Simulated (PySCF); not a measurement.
Input

```
{"job": {"kind": "nmr", "xc": "PBE0", "basis": "pcSseg-1", "pop": false}, "charge": 0, "multiplicity": 1}
C     -1.506474     1.048148     1.241892
N     -1.668528    -0.006113     0.270179
B     -0.783062    -0.997476    -0.109653
N     -1.309480    -1.887403    -1.180041
Si     1.014936    -1.207099     0.662303
N      2.098333    -0.100714    -0.160703
Si     1.766806     1.373427    -0.987425
H     -1.548393     2.029807     0.761206
H     -2.295144     1.002311     1.998852
H     -0.541461     0.945378     1.733136
H     -2.563283     0.036401    -0.201194
H     -0.721463    -1.883117    -2.004024
H     -1.377672    -2.855254    -0.892058
H      1.669127    -2.522986     0.462407
H      1.187692    -0.972259     2.120476
H      3.069878    -0.239805     0.068509
H      0.591840     1.152796    -1.832478
H      1.491045     2.490890    -0.068735
H      2.955379     1.683558    -1.785601
```

Run with:

```sh
OMP_NUM_THREADS=1 python ens_run.py task.json out
```

Geometry: GFN2-xTB.

Level of theory: PySCF 2.14.0, PBE0/pcSseg-1, SCF density, gas phase, non-relativistic.

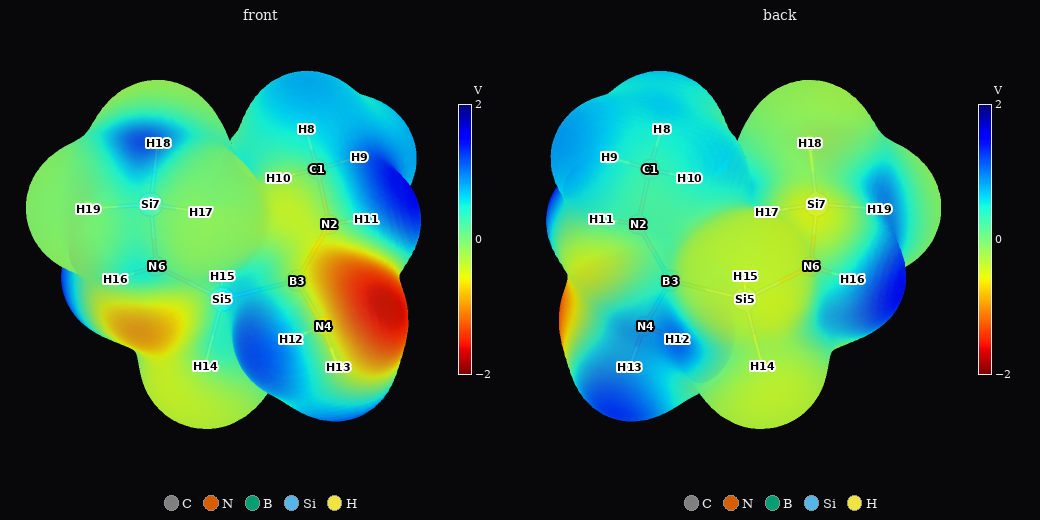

CH12BN3Si2. The molecular electrostatic potential painted on the density surface at 0.002 e/bohr³, seen from the front and from behind; the colour scale runs from red (negative) to blue (positive).

### Describe the electrostatic potential map.

The most negative region (about −1.7 V, or −39 kcal/mol for a unit charge) lies over N4, the most positive (about +1.5 V, or +35 kcal/mol for a unit charge) over H11 and H16. N4 is a likely acceptor of a hydrogen bond.

### How polar is the molecule by this calculation?

Its dipole moment is 1.00 D.

Timing: the PBE0/pcSseg-1 NMR shielding run behind this (19 atoms in its input) needed 60 s on one thread of Arm Neoverse N1, with a peak memory of 0.88 GiB. The host was shared with other jobs.
